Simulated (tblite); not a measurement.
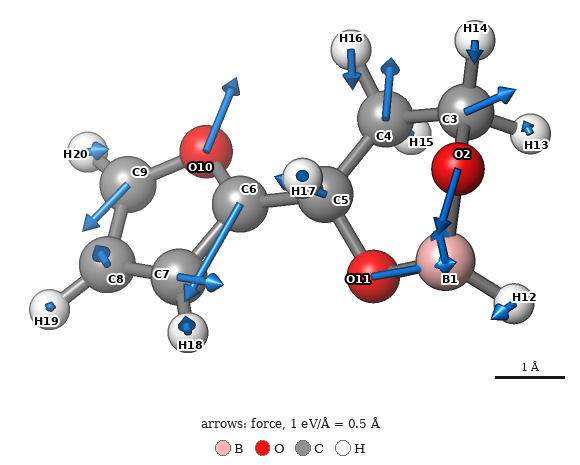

Starting geometry of C₇H₉BO₃ with the computed forces as blue arrows. The picture is a ball-and-stick view, seen at a tilt.

Method: tblite, GFN2-xTB geometry optimisation, gas phase. 

**What follows when this structure is relaxed?**

It isn't relaxed: the largest force vector, on C6, is 3.37 eV/Å. The final displacements have little in common with the starting forces (cosine between the two patterns 0.17). After 140 geometry steps the energy has fallen by 1.780 eV. The atom that moves furthest after the best rigid fit is H18 (1.29 Å). By element the largest moves are H 1.29 Å, O 1.02 Å, C 0.62 Å, B 0.24 Å. Among the contacts that change: B1–O2 1.460 → 1.350 Å, B1–O11 1.450 → 1.353 Å, C4–C5 1.486 → 1.538 Å, C6–C7 1.403 → 1.362 Å. Bond angles that change, for instance: B1–O2–C3 105.0° → 119.6°, B1–O11–C5 106.3° → 120.0°, C5–C6–O10 130.4° → 118.1°. Among other motions, torsion angles change about O2–C3 by about 85°, C5–C6 by about 70°, C3–C4 by about 60°. The run took 1.9 s on 1 thread of Arm Neoverse N1, with other jobs on the host.
